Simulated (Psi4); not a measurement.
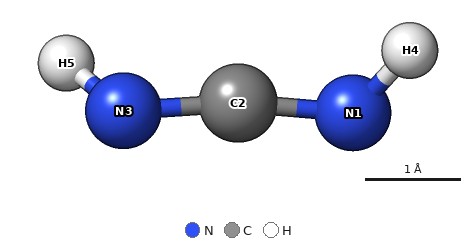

Figure 1. The structure (ball-and-stick view, seen at a tilt; atoms are numbered from 1 in the order of the input). Bond lengths as drawn: C–N 1.22 Å and H–N 1.01 Å.

## Property calculation, with input and output: CH$_{2}$N$_{2}$

- system: CH$_{2}$N$_{2}$
- method: CASSCF/aug-cc-pVDZ, RHF (Psi4 1.11)

The geometry comes from this level: PBE0-D4/def2-TZVP.

**Input file (calc.py)**
```python
import psi4

psi4.set_memory('1600 MB')
psi4.set_num_threads(1)
psi4.core.set_output_file('run.log', False)

geom = psi4.geometry("""
N     -1.223010    -0.197100    -0.034990
C     -0.008090    -0.139620    -0.075660
N      1.197320    -0.245880    -0.204970
H     -1.767940     0.622550    -0.262140
H      1.801730    -0.039940     0.577760
symmetry c1
""")

psi4.set_options({
    'puream': True,
    'scf_type': 'df',
    'restricted_docc': [10],
    'active': [3],
    'mcscf_type': 'df',
    'mcscf_maxiter': 80,
    'mcscf_r_convergence': 0.0001,
    'mcscf_e_convergence': 1e-06,
    'nat_orbs': True,
})

e, wfn = psi4.energy("casscf/aug-cc-pVDZ", return_wfn=True)
psi4.oeprop(wfn, "DIPOLE", "QUADRUPOLE", "MULLIKEN_CHARGES", "LOWDIN_CHARGES")
print(f'total energy {e:.8f} hartree = {e * 27.211386:.5f} eV')
for k, v in sorted(psi4.core.scalar_variables().items()):
    print(f'{k:45s} {v:18.10f}')
```

Machine: 1 thread of Intel Xeon @ 2.70GHz, 189 GiB of memory available, shared host.

Run as:
```bash
python calc.py
```

**What the program printed**
```
=> Loading Basis Set <=

    Name: AUG-CC-PVDZ
    Role: ORBITAL
    Keyword: BASIS

         ---------------------------------------------------------
                                   SCF
                              RHF Reference
                        1 Threads,   1525 MiB Core
         ---------------------------------------------------------

  ==> Geometry <==

    Molecular point group: c1
    Full point group: C1

    Geometry (in Angstrom), charge = 0, multiplicity = 1:

       Center              X                  Y                   Z               Mass
    ------------   -----------------  -----------------  -----------------  -----------------
         N           -1.212949398533    -0.023586416223     0.059009021521    14.003074004430
         C            0.001970601467     0.033893583777     0.018339021521    12.000000000000
         N            1.207380601467    -0.072366416223    -0.110970978479    14.003074004430
         H           -1.757879398533     0.796063583777    -0.168140978479     1.007825032230
         H            1.811790601467     0.133573583777     0.671759021521     1.007825032230

  Running in c1 symmetry.

  Rotational constants: A =     12.61446  B =      0.34954  C =      0.34951 [cm^-1]
  Rotational constants: A = 378171.89583  B =  10479.00445  C =  10478.14790 [MHz]
  Nuclear repulsion =   60.379960303227129

  Charge       = 0
  Multiplicity = 1
  Electrons    = 22
  Nalpha       = 11
  Nbeta        = 11

  ==> Algorithm <==

  SCF Algorithm Type is DF.
  DIIS enabled.
  MOM disabled.
  Fractional occupation disabled.
  Guess Type is SAD.
  Energy threshold   = 1.00e-08
  Density threshold  = 1.00e-08
  Integral threshold = 1.00e-12

  ==> Primary Basis <==

  Basis Set: AUG-CC-PVDZ
    Blend: AUG-CC-PVDZ
    Number of shells: 37
    Number of basis functions: 87
    Number of Cartesian functions: 93
    Spherical Harmonics?: true
    Max angular momentum: 2

   => Loading Basis Set <=

    Name: (AUG-CC-PVDZ AUX)
    Role: JKFIT
    Keyword: DF_BASIS_SCF

  ==> Integral Setup <==

  DFHelper Memory: AOs need 0.020 GiB; user supplied 1.118 GiB.
  SCF_SUBTYPE=INCORE selected. In-core MEM_DF algorithm will be used.
  Using in-core AOs.

  ==> MemDFJK: Density-Fitted J/K Matrices <==

    J tasked:                   Yes
    K tasked:                   Yes
    wK tasked:                   No
    Memory [MiB]:              1144
    Algorithm:                 Core
    Schwarz Cutoff:           1E-12
    Mask sparsity (%):       0.0000
    Fitting Condition:        1E-10

   => Auxiliary Basis Set <=

  Basis Set: (AUG-CC-PVDZ AUX)
    Blend: AUG-CC-PVDZ-JKFIT
    Number of shells: 108
    Number of basis functions: 322
    Number of Cartesian functions: 373
    Spherical Harmonics?: true
    Max angular momentum: 3

  Minimum eigenvalue in the overlap matrix is 3.1931787048E-04.
  Reciprocal condition number of the overlap matrix is 4.2932915148E-05.
    Using symmetric orthogonalization.

  ==> Pre-Iterations <==

  SCF Guess: Superposition of Atomic Densities via on-the-fly atomic UHF (no occupation information).

   -------------------------
    Irrep   Nso     Nmo
   -------------------------
     A         87      87
   -------------------------
    Total      87      87
   -------------------------

  ==> Iterations <==

                           Total Energy        Delta E     RMS |[F,P]|

   @DF-RHF iter SAD:  -147.05984317898574   -1.47060e+02   0.00000e+00
   @DF-RHF iter   1:  -147.82570133212235   -7.65858e-01   5.37660e-03 DIIS/ADIIS
   @DF-RHF iter   2:  -147.89944747588171   -7.37461e-02   2.81329e-03 DIIS/ADIIS
   @DF-RHF iter   3:  -147.92423253218757   -2.47851e-02   4.59669e-04 DIIS/ADIIS
   @DF-RHF iter   4:  -147.92561187830066   -1.37935e-03   1.70934e-04 DIIS/ADIIS
   @DF-RHF iter   5:  -147.92597171417125   -3.59836e-04   7.04704e-05 DIIS
   @DF-RHF iter   6:  -147.92608435398665   -1.12640e-04   2.31881e-05 DIIS
   @DF-RHF iter   7:  -147.92609474396104   -1.03900e-05   5.61480e-06 DIIS
   @DF-RHF iter   8:  -147.92609518831409   -4.44353e-07   8.40058e-07 DIIS
   @DF-RHF iter   9:  -147.92609519615715   -7.84306e-09   2.11801e-07 DIIS
   @DF-RHF iter  10:  -147.92609519671794   -5.60789e-10   7.55375e-08 DIIS
   @DF-RHF iter  11:  -147.92609519676250   -4.45652e-11   3.63758e-08 DIIS
   @DF-RHF iter  12:  -147.92609519677089   -8.38440e-12   8.18107e-09 DIIS
  Energy and wave function converged.

  ==> Post-Iterations <==

    Orbital Energies [Eh]
    ---------------------

    Doubly Occupied:

       1A    -15.589130     2A    -15.589097     3A    -11.378169
       4A     -1.295049     5A     -1.209768     6A     -0.802185
       7A     -0.743311     8A     -0.588950     9A     -0.580521
      10A     -0.427737    11A     -0.426606

    Virtual:

      12A      0.030347    13A      0.044508    14A      0.094155
      15A      0.094576    16A      0.110914    17A      0.143540
      18A      0.167342    19A      0.168973    20A      0.173569
      21A      0.180403    22A      0.186634    23A      0.210181
      24A      0.254609    25A      0.259227    26A      0.304789
      27A      0.308691    28A      0.340828    29A      0.359804
      30A      0.375429    31A      0.420003    32A      0.437994
      33A      0.446619    34A      0.479172    35A      0.551814
      36A      0.568728    37A      0.591522    38A      0.623314
      39A      0.683757    40A      0.683830    41A      0.698683
      42A      0.736649    43A      0.796929    44A      0.805595
      45A      0.826153    46A      0.838269    47A      0.858182
      48A      0.907875    49A      0.926056    50A      0.930690
      51A      0.963869    52A      1.056984    53A      1.064668
      54A      1.105858    55A      1.293348    56A      1.368079
      57A      1.446726    58A      1.468473    59A      1.528772
      60A      1.657090    61A      1.658536    62A      1.687128
      63A      1.692728    64A      1.816418    65A      1.888049
      66A      1.943239    67A      2.013692    68A      2.060289
      69A      2.096689    70A      2.166189    71A      2.306213
      72A      2.317274    73A      2.400619    74A      2.423088
      75A      2.525081    76A      2.548509    77A      2.642065
      78A      2.663265    79A      2.727717    80A      2.759291
      81A      3.112071    82A      3.113499    83A      3.309986
      84A      3.456734    85A      3.521665    86A      3.566920
      87A      3.584760

    Final Occupation by Irrep:
              A
    DOCC [    11 ]
    NA   [    11 ]
    NB   [    11 ]

  @DF-RHF Final Energy:  -147.92609519677089

   => Energetics <=

    Nuclear Repulsion Energy =             60.3799603032271293
    One-Electron Energy =                -319.3510626806885284
    Two-Electron Energy =                 111.0450071806905328
    Total Energy =                       -147.9260951967708877

Computation Completed

Properties will be evaluated at   0.000000,   0.000000,   0.000000 [a0]

Properties computed using the SCF density matrix

 Multipole Moments:

 ------------------------------------------------------------------------------------
     Multipole            Electronic (a.u.)      Nuclear  (a.u.)        Total (a.u.)
 ------------------------------------------------------------------------------------

 L = 1.  Multiply by 2.5417464519 to convert [e a0] to [Debye]
 Dipole X            :         -0.0073643            0.0505563            0.0431920
 Dipole Y            :         -0.1254249            0.8717852            0.7463603
 Dipole Z            :         -0.0680227            0.4722775            0.4042548
 Magnitude           :                                                    0.8499065

 ------------------------------------------------------------------------------------

	total time  =          1 seconds =       0.02 minutes
  Constructing Basis Sets for MCSCF...

   => Loading Basis Set <=

    Name: (AUG-CC-PVDZ AUX)
    Role: JKFIT
    Keyword: DF_BASIS_SCF

         ---------------------------------------------------------
                Multi-Configurational Self-Consistent Field
                            (a 'D E T C I' module)

         ---------------------------------------------------------

   ==> Parameters <==

    EX LEVEL       =        2      H0 BLOCKSIZE  =     1000
    VAL EX LEVEL   =        0      H0 GUESS SIZE =     1000
    H0COUPLINGSIZE =        0      H0 COUPLING   =       NO
    MAXITER        =       12      NUM PRINT     =       20
    NUM ROOTS      =        1      ICORE         =        1
    PRINT LVL      =        1      FCI           =      YES
    R CONV         = 1.00e-07      MIXED         =      YES
    E CONV         = 1.00e-06      MIXED4        =      YES
    R4S            =       NO      REPL OTF      =       NO
    DIAG METHOD    =      SEM      FOLLOW ROOT   =        0
    PRECONDITIONER = DAVIDSON      UPDATE        = DAVIDSON
    S              =   0.0000      Ms0           =      YES
    GUESS VECTOR   =  H0BLOCK      OPENTYPE      =     NONE
    COLLAPSE SIZE  =        1      HD AVG        = EVANGELISTI
    MAX NUM VECS   =       13      REF SYM       =     AUTO
    IOPEN        =       NO

    EX ALLOW       =  1  1
    STATE AVERAGE  =  0(1.00)

   ==> CI Orbital and Space information <==

   ------------------------------------
               Space    Total     A
   ------------------------------------
                 Nso       87    87
                 Nmo       87    87
               Ndocc       11    11
               Nsocc        0     0
   ------------------------------------
               MCSCF Spaces
   ------------------------------------
         Frozen DOCC        0     0
     Restricted DOCC       10    10
              Active        3     3
     Restricted UOCC       74    74
         Frozen UOCC        0     0
   ------------------------------------

   ==> Setting up CI strings <==

    There are 3 alpha and 3 beta strings
    The CI space requires 9 (9.00E+00) determinants and 1 blocks

   ==> Setting up DF-MCSCF integrals <==

  DFHelper Memory: AOs need 0.020 GiB; user supplied 1.192 GiB.
  SCF_SUBTYPE=INCORE selected. In-core MEM_DF algorithm will be used.
  Using in-core AOs.

  ==> MemDFJK: Density-Fitted J/K Matrices <==

    J tasked:                   Yes
    K tasked:                   Yes
    wK tasked:                   No
    Memory [MiB]:              1220
    Algorithm:                 Core
    Schwarz Cutoff:           1E-12
    Mask sparsity (%):       0.0000
    Fitting Condition:        1E-10

   => Auxiliary Basis Set <=

  Basis Set: (AUG-CC-PVDZ AUX)
    Blend: AUG-CC-PVDZ-JKFIT
    Number of shells: 108
    Number of basis functions: 322
    Number of Cartesian functions: 373
    Spherical Harmonics?: true
    Max angular momentum: 3

  DFHelper Memory: AOs need 0.020 GiB; user supplied 1.192 GiB.
  SCF_SUBTYPE=INCORE selected. In-core MEM_DF algorithm will be used.
  Using in-core AOs.

   ==> Starting DF-MCSCF iterations <==

           Iter         Total Energy       Delta E   Orb RMS    CI RMS  NCI NORB
   @DF-MCSCF  1:   -147.926096094159   -8.9739e-07  6.66e-07  2.15e-15    1    1  Initial CI
      Warning! Maxstep = 1.64, scaling to 0.50
   @DF-MCSCF  2:   -147.927238585425   -1.1425e-03  2.31e-04  5.24e-16    5    1  TS
   @DF-MCSCF  3:   -147.933511741875   -6.2732e-03  9.57e-04  9.30e-16    5    1  TS
   @DF-MCSCF  4:   -147.935157643440   -1.6459e-03  6.21e-04  8.91e-07    4    1  TS, DIIS
   @DF-MCSCF  5:   -147.936204505696   -1.0469e-03  5.50e-04  3.09e-07    4    1  TS, DIIS
   @DF-MCSCF  6:   -147.937049360914   -8.4486e-04  5.72e-04  3.74e-15    5    1  TS, DIIS
   @DF-MCSCF  7:   -147.936943595721    1.0577e-04  5.70e-04  2.54e-07    4    1  TS, DIIS
   @DF-MCSCF  8:   -147.936502670605    4.4093e-04  5.97e-04  7.80e-15    5    1  TS, DIIS
   @DF-MCSCF  9:   -147.936508302438   -5.6318e-06  5.97e-04  1.34e-07    3    1  TS, DIIS
   @DF-MCSCF 10:   -147.937139571599   -6.3127e-04  5.98e-04  5.80e-15    5    1  TS, DIIS
   @DF-MCSCF 11:   -147.937777817486   -6.3825e-04  6.11e-04  1.05e-14    5    1  TS, DIIS
   @DF-MCSCF 12:   -147.938035642696   -2.5783e-04  5.40e-04  3.10e-07    4    1  TS, DIIS
   @DF-MCSCF 13:   -147.937967196216    6.8446e-05  5.51e-04  5.73e-08    4    1  TS, DIIS
   @DF-MCSCF 14:   -147.938693732338   -7.2654e-04  5.78e-04  1.72e-07    4    1  TS, DIIS
   @DF-MCSCF 15:   -147.938948724689   -2.5499e-04  5.26e-04  1.92e-07    4    1  TS, DIIS
   @DF-MCSCF 16:   -147.939479404148   -5.3068e-04  4.75e-04  1.95e-15    5    1  TS, DIIS
   @DF-MCSCF 17:   -147.939391314949    8.8089e-05  5.09e-04  1.72e-07    4    1  TS, DIIS
   @DF-MCSCF 18:   -147.940298067909   -9.0675e-04  5.10e-04  3.32e-15    5    1  TS, DIIS
   @DF-MCSCF 19:   -147.940172418120    1.2565e-04  4.78e-04  2.41e-07    4    1  TS, DIIS
   @DF-MCSCF 20:   -147.941112984442   -9.4057e-04  3.62e-04  6.29e-15    5    1  TS, DIIS
   @DF-MCSCF 21:   -147.940998468455    1.1452e-04  3.41e-04  1.02e-14    5    1  TS, DIIS
   @DF-MCSCF 22:   -147.941464324712   -4.6586e-04  3.33e-04  2.57e-07    4    1  TS, DIIS
   @DF-MCSCF 23:   -147.941407949484    5.6375e-05  3.72e-04  1.30e-14    5    1  TS, DIIS
   @DF-MCSCF 24:   -147.941421101695   -1.3152e-05  3.45e-04  9.72e-15    5    1  TS, DIIS
   @DF-MCSCF 25:   -147.941578204550   -1.5710e-04  3.36e-04  6.76e-08    4    1  TS, DIIS
   @DF-MCSCF 26:   -147.941880184709   -3.0198e-04  3.34e-04  8.18e-16    5    1  TS, DIIS
   @DF-MCSCF 27:   -147.941603147855    2.7704e-04  2.71e-04  3.31e-16    5    1  TS, DIIS
   @DF-MCSCF 28:   -147.941509526617    9.3621e-05  2.08e-04  1.41e-15    5    1  TS, DIIS
   @DF-MCSCF 29:   -147.941436403658    7.3123e-05  1.32e-04  1.04e-15    5    1  TS, DIIS
   @DF-MCSCF 30:   -147.941401641201    3.4762e-05  8.15e-05  4.58e-15    5    1  TS, DIIS
   @DF-MCSCF 31:   -147.941407732064   -6.0909e-06  6.26e-05  6.71e-08    4    1  TS, DIIS
   @DF-MCSCF 32:   -147.941424961106   -1.7229e-05  5.24e-05  6.21e-15    5    1  TS, DIIS
   @DF-MCSCF 33:   -147.941425742324   -7.8122e-07  3.96e-05  1.11e-08    4    1  TS, DIIS

          @DF-MCSCF has converged!

   @DF-MCSCF Final Energy: -147.941425742323702

   Computing CI Natural Orbitals

   ==> Starting CI iterations <==

    H0 Block Eigenvalue = -147.94142574

    Simultaneous Expansion Method (Block Davidson Method)
    Using 1 initial trial vectors

     Iter   Root       Total Energy       Delta E      C RMS

   @CI  0:     0   -147.941425742324   -1.3050E+00   1.1794E-13
    Warning: Norm of correction (root 0) is < 1.0E-13
   @CI  1:     0   -147.941425742324   0.0000E+00   2.1452E-14 c

   ==> Energetics <==

    SCF energy =         -147.926095196770888
    Total MCSCF energy = -147.941425742323702

   ==> MCSCF root 0 information <==

    MCSCF Root 0 energy =  -147.941425742323787

   Active Space Natural occupation numbers:

         A   1.967319         A   0.030965         A   0.001716

   The 9 most important determinants:

    *   1    0.991796  (    0,    0)  11AX
    *   2   -0.124428  (    1,    1)  12AX
    *   3   -0.029293  (    2,    2)  13AX
    *   4    0.000000  (    0,    2)  11AA 13AB
    *   5    0.000000  (    2,    0)  11AB 13AA
    *   6   -0.000000  (    0,    1)  11AA 12AB
    *   7   -0.000000  (    1,    0)  11AB 12AA
    *   8    0.000000  (    1,    2)  12AA 13AB
    *   9    0.000000  (    2,    1)  12AB 13AA

Properties will be evaluated at   0.000000,   0.000000,   0.000000 [a0]

Properties computed using the CASSCF density matrix

 Multipole Moments:

 ------------------------------------------------------------------------------------
     Multipole            Electronic (a.u.)      Nuclear  (a.u.)        Total (a.u.)
 ------------------------------------------------------------------------------------

 L = 1.  Multiply by 2.5417464519 to convert [e a0] to [Debye]
 Dipole X            :         -0.0110597            0.0505563            0.0394966
 Dipole Y            :         -0.1591213            0.8717852            0.7126639
 Dipole Z            :         -0.0874855            0.4722775            0.3847920
 Magnitude           :                                                    0.8108728

 ------------------------------------------------------------------------------------

Properties will be evaluated at   0.000000,   0.000000,   0.000000 [a0]
OEProp: No title given, name of density matrix used for the following properties is 'T'

 Multipole Moments:

 ------------------------------------------------------------------------------------
     Multipole            Electronic (a.u.)      Nuclear  (a.u.)        Total (a.u.)
 ------------------------------------------------------------------------------------

 L = 1.  Multiply by 2.5417464519 to convert [e a0] to [Debye]
 Dipole X            :         -0.0110597            0.0505563            0.0394966
 Dipole Y            :         -0.1591213            0.8717852            0.7126639
 Dipole Z            :         -0.0874855            0.4722775            0.3847920
 Magnitude           :                                                    0.8108728

 L = 2.  Multiply by 1.3450342976 to convert [e a0^2] to [Debye ang]
 Quadrupole XX       :       -108.0672217           95.9753941          -12.0918277
 Quadrupole XY       :          4.0015037           -5.6006024           -1.5990987
 Quadrupole XZ       :          2.5730027            0.2641193            2.8371220
 Quadrupole YY       :        -15.4580089            2.4961897          -12.9618193
 Quadrupole YZ       :         -0.1157693            0.0217090           -0.0940603
 Quadrupole ZZ       :        -15.3511473            2.1145198          -13.2366275
 Traceless XX        :        -61.7750957           62.4466929            0.6715971
 Traceless YY        :         30.8341171          -31.0325115           -0.1983944
 Traceless ZZ        :         30.9409787          -31.4141814           -0.4732027

 ------------------------------------------------------------------------------------
  Mulliken Charges: (a.u.)
   Center  Symbol    Alpha    Beta     Spin     Total
       1     N     3.59900  3.59900  0.00000 -0.19801
       2     C     2.87978  2.87978  0.00000  0.24044
       3     N     3.59920  3.59920  0.00000 -0.19840
       4     H     0.46098  0.46098  0.00000  0.07805
       5     H     0.46104  0.46104  0.00000  0.07792

   Total alpha = 11.00000, Total beta = 11.00000, Total charge = -0.00000

  Lowdin Charges: (a.u.)
   Center  Symbol    Alpha    Beta     Spin     Total
       1     N     3.40634  3.40634  0.00000  0.18732
       2     C     3.12552  3.12552  0.00000 -0.25104
       3     N     3.40656  3.40656  0.00000  0.18689
       4     H     0.53074  0.53074  0.00000 -0.06148
       5     H     0.53084  0.53084  0.00000 -0.06168

  Total alpha = 11.00000, Total beta = 11.00000, Total charge = -0.00000
```

**Standard output**
```
total energy -147.94142574 hartree = -4025.69124 eV
CI CORRELATION ENERGY                              -0.0153305456
CI ROOT 0 CORRELATION ENERGY                       -0.0153305456
CI ROOT 0 TOTAL ENERGY                           -147.9414257423
CI TOTAL ENERGY                                  -147.9414257423
CURRENT CORRELATION ENERGY                         -0.0153305456
CURRENT ENERGY                                   -147.9414257423
CURRENT REFERENCE ENERGY                         -147.9260951968
DD SOLVATION ENERGY                                 0.0000000000
DETCI AVG DVEC NORM                                 0.0000000000
FCI CORRELATION ENERGY                             -0.0153305456
FCI TOTAL ENERGY                                 -147.9414257423
HF KINETIC ENERGY                                 147.6898098744
HF POTENTIAL ENERGY                              -295.6159050712
HF TOTAL ENERGY                                  -147.9260951968
HF VIRIAL RATIO                                     2.0015998756
MCSCF TOTAL ENERGY                               -147.9414257423
NUCLEAR REPULSION ENERGY                           60.3799603032
ONE-ELECTRON ENERGY                              -319.3510626807
PCM POLARIZATION ENERGY                             0.0000000000
PE ENERGY                                           0.0000000000
SCF ITERATION ENERGY                             -147.9260951968
SCF ITERATIONS                                     12.0000000000
SCF TOTAL ENERGY                                 -147.9260951968
TWO-ELECTRON ENERGY                               111.0450071807
```

**Summary**

| quantity | value |
| --- | --- |
| outcome | converged |
| total energy | −147.941426 hartree |
| SCF energy | −147.926095 hartree |
| CASSCF energy | −147.941426 hartree |
| correlation energy | −0.015331 hartree |
| basis functions | 87 |
| wall time | 5.7 s |
| peak memory | 0.24 GiB |

**Remarks**

The record of the run, not the program, notes: active space taken by orbital order; may be a local solution.
